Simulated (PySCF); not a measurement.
## C₂H₃FS₂: NMR shielding calculation

The run: NMR shielding calculation of C₂H₃FS₂, SMILES S=C=S.CF. Method and program: GIAO PBE0/pcSseg-2 NMR shielding, non-relativistic, gas phase (PySCF 2.14.0).

The geometry comes from this level: PBE0-D3(BJ)/def2-SVPD. Figures and captions count atoms from 1; the log counts them from 0 in places.

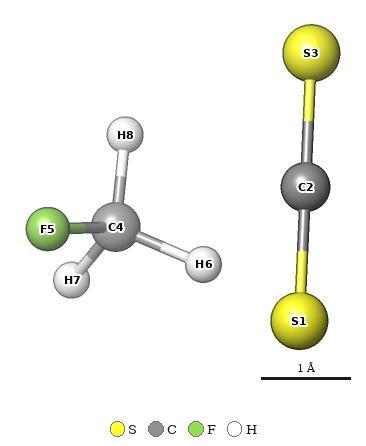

Figure 1. The input geometry (ball-and-stick view, seen at a tilt; atoms are numbered from 1 in the order of the input).

**Results in brief**

```csv
quantity,value
outcome,converged
total energy,−973.874062 hartree
HOMO,−7.81 eV
LUMO,−2.05 eV
dipole moment,1.68 D
"isotropic shielding, S",497.4 to 500.0 ppm
"isotropic shielding, C",−31.0 to 109.8 ppm
"isotropic shielding, F",465.4 ppm
"isotropic shielding, H",26.8 to 27.0 ppm
hardware,"1 CPU thread, shared host"
wall time,35 s
peak memory,0.94 GiB
```

**Input file**
```
{"job": {"kind": "nmr", "xc": "PBE0", "basis": "pcSseg-2"}, "charge": 0, "multiplicity": 1, "parts": [{"atoms": "0-2", "charge": 0, "multiplicity": 1}, {"atoms": "3-7", "charge": 0, "multiplicity": 1}]}
S     -1.488456     0.075494     0.382109
C      0.065757     0.027645     0.327422
S      1.620812    -0.028408     0.270651
C      0.039642    -3.220164    -1.208264
F     -0.287193    -2.275562    -2.155379
H     -0.335708    -2.888943    -0.229543
H     -0.425233    -4.177327    -1.483938
H      1.132646    -3.326907    -1.173851
```

The first line tells a small driver script what to run in PySCF; the rest is the geometry in Å.

Launch command:
```bash
OMP_NUM_THREADS=1 python <driver script> task.json out
```

**Output**
```
coarse grid: 8368 points
cycle   1  E = -973.8303512243  dE =  4.054e-01  |g| = 4.616e-01  |ddm| = 2.036e+00
cycle   2  E = -973.7879035218  dE =  4.245e-02  |g| = 6.921e-01  |ddm| = 5.390e-01
cycle   3  E = -973.8638872515  dE = -7.598e-02  |g| = 8.780e-02  |ddm| = 3.329e-01
cycle   4  E = -973.8646234223  dE = -7.362e-04  |g| = 6.562e-02  |ddm| = 8.222e-02
cycle   5  E = -973.8656715973  dE = -1.048e-03  |g| = 8.036e-03  |ddm| = 3.805e-02
cycle   6  E = -973.8656820716  dE = -1.047e-05  |g| = 3.509e-03  |ddm| = 7.077e-03
cycle   7  E = -973.8656839586  dE = -1.887e-06  |g| = 2.211e-03  |ddm| = 4.569e-03
final grid: 73632 points
cycle   8  E = -973.8740277660  dE = -4.021e-05  |g| = 1.180e-02  |ddm| = 2.669e-02
cycle   9  E = -973.8739120447  dE =  1.157e-04  |g| = 2.335e-02  |ddm| = 2.325e-02
cycle  10  E = -973.8740595827  dE = -1.475e-04  |g| = 3.046e-03  |ddm| = 1.763e-02
cycle  11  E = -973.8740620407  dE = -2.458e-06  |g| = 8.072e-04  |ddm| = 2.811e-03
cycle  12  E = -973.8740622003  dE = -1.596e-07  |g| = 3.220e-04  |ddm| = 8.543e-04
cycle  13  E = -973.8740622292  dE = -2.888e-08  |g| = 9.850e-05  |ddm| = 2.836e-04
cycle  14  E = -973.8740622309  dE = -1.764e-09  |g| = 2.478e-05  |ddm| = 5.613e-05
cycle  15  E = -973.8740622310  dE = -1.016e-10  |g| = 2.751e-06  |ddm| = 1.339e-05
converged SCF energy = -973.8740622310

GIAO shielding tensors (ppm)
atom      isotropic    diamagn.    paramagn.     s11        s22        s33       span
  0 S      497.442    1058.514    -561.072    211.400    220.207   1060.719    849.319
  1 C      -30.962     254.991    -285.952   -192.919   -190.378    290.412    483.331
  2 S      499.977    1058.766    -558.789    216.981    223.509   1059.441    842.460
  3 C      109.771     237.974    -128.203     73.851     75.075    180.387    106.537
  4 F      465.410     470.912      -5.502    418.503    486.894    490.833     72.331
  5 H       26.808      29.683      -2.876     23.246     27.237     29.939      6.693
  6 H       26.986      26.521       0.466     23.776     25.057     32.125      8.349
  7 H       26.916      28.183      -1.268     24.030     25.513     31.204      7.175

== part 1 alone, relaxed ==
coarse grid: 4336 points
cycle   1  E = -834.2027632940  dE =  3.981e-01  |g| = 1.846e-01  |ddm| = 1.600e+00
cycle   2  E = -834.1888359452  dE =  1.393e-02  |g| = 2.950e-01  |ddm| = 2.651e-01
cycle   3  E = -834.2094233540  dE = -2.059e-02  |g| = 6.006e-02  |ddm| = 1.807e-01
cycle   4  E = -834.2102365581  dE = -8.132e-04  |g| = 1.096e-02  |ddm| = 4.171e-02
cycle   5  E = -834.2102633427  dE = -2.678e-05  |g| = 1.394e-03  |ddm| = 9.127e-03
cycle   6  E = -834.2102635797  dE = -2.371e-07  |g| = 1.104e-04  |ddm| = 9.588e-04
final grid: 34704 points
cycle   7  E = -834.2195084596  dE = -7.792e-06  |g| = 8.705e-03  |ddm| = 1.687e-02
cycle   8  E = -834.2194537287  dE =  5.473e-05  |g| = 1.714e-02  |ddm| = 1.381e-02
cycle   9  E = -834.2195246738  dE = -7.095e-05  |g| = 1.505e-03  |ddm| = 9.640e-03
cycle  10  E = -834.2195251889  dE = -5.151e-07  |g| = 4.333e-05  |ddm| = 1.086e-03
cycle  11  E = -834.2195251890  dE = -8.470e-11  |g| = 3.138e-05  |ddm| = 5.962e-05
converged SCF energy = -834.2195251890

GIAO shielding tensors (ppm)
atom      isotropic    diamagn.    paramagn.     s11        s22        s33       span
  0 S      501.737    1057.629    -555.892    221.774    221.774   1061.663    839.890
  1 C      -30.514     254.022    -284.536   -191.483   -191.483    291.424    482.907
  2 S      501.726    1057.628    -555.903    221.757    221.757   1061.663    839.905

== part 2 alone, relaxed ==
coarse grid: 4032 points
cycle   1  E = -139.6264330408  dE = -3.849e-03  |g| = 4.242e-01  |ddm| = 1.242e+00
cycle   2  E = -139.5977555107  dE =  2.868e-02  |g| = 6.272e-01  |ddm| = 4.407e-01
cycle   3  E = -139.6542570319  dE = -5.650e-02  |g| = 3.353e-02  |ddm| = 2.528e-01
cycle   4  E = -139.6544163898  dE = -1.594e-04  |g| = 1.056e-02  |ddm| = 1.626e-02
cycle   5  E = -139.6544395753  dE = -2.319e-05  |g| = 3.643e-03  |ddm| = 7.310e-03
cycle   6  E = -139.6544423094  dE = -2.734e-06  |g| = 1.914e-04  |ddm| = 1.855e-03
final grid: 38928 points
cycle   7  E = -139.6543047716  dE = -4.262e-05  |g| = 5.111e-03  |ddm| = 1.607e-02
cycle   8  E = -139.6543028375  dE =  1.934e-06  |g| = 6.253e-03  |ddm| = 4.839e-03
cycle   9  E = -139.6543103756  dE = -7.538e-06  |g| = 7.903e-04  |ddm| = 2.601e-03
cycle  10  E = -139.6543104630  dE = -8.733e-08  |g| = 2.361e-04  |ddm| = 4.419e-04
cycle  11  E = -139.6543104712  dE = -8.286e-09  |g| = 2.041e-05  |ddm| = 9.291e-05
cycle  12  E = -139.6543104713  dE = -4.761e-11  |g| = 1.304e-06  |ddm| = 7.220e-06
converged SCF energy = -139.6543104713

GIAO shielding tensors (ppm)
atom      isotropic    diamagn.    paramagn.     s11        s22        s33       span
  0 C      109.423     238.811    -129.388     73.770     73.784    180.715    106.945
  1 F      465.782     466.113      -0.331    420.106    488.599    488.642     68.537
  2 H       27.009      28.562      -1.553     24.272     25.028     31.726      7.455
  3 H       27.009      28.555      -1.547     24.272     25.028     31.726      7.454
  4 H       27.009      28.560      -1.552     24.273     25.028     31.725      7.452
```

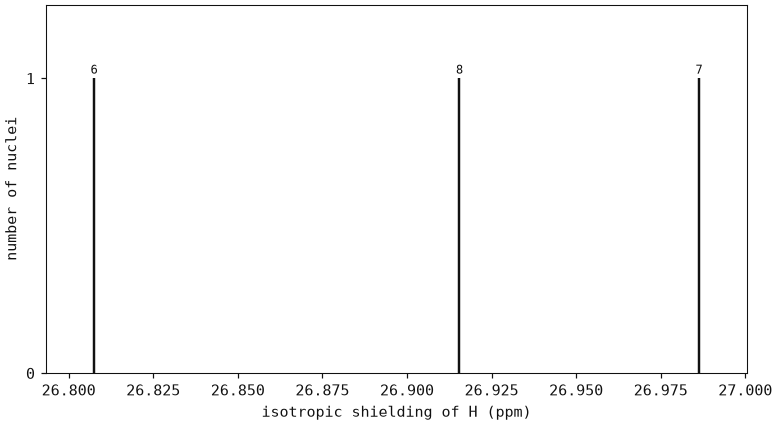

Figure 2. Isotropic shieldings of the hydrogen nuclei in this fixed geometry, labelled by atom number; shielding grows to the right, so chemical shift grows to the left. The least shielded is H6 (26.8 ppm), the most shielded H7 (27.0 ppm).

Hardware: one thread of Arm Neoverse V1. The machine was shared with other jobs.
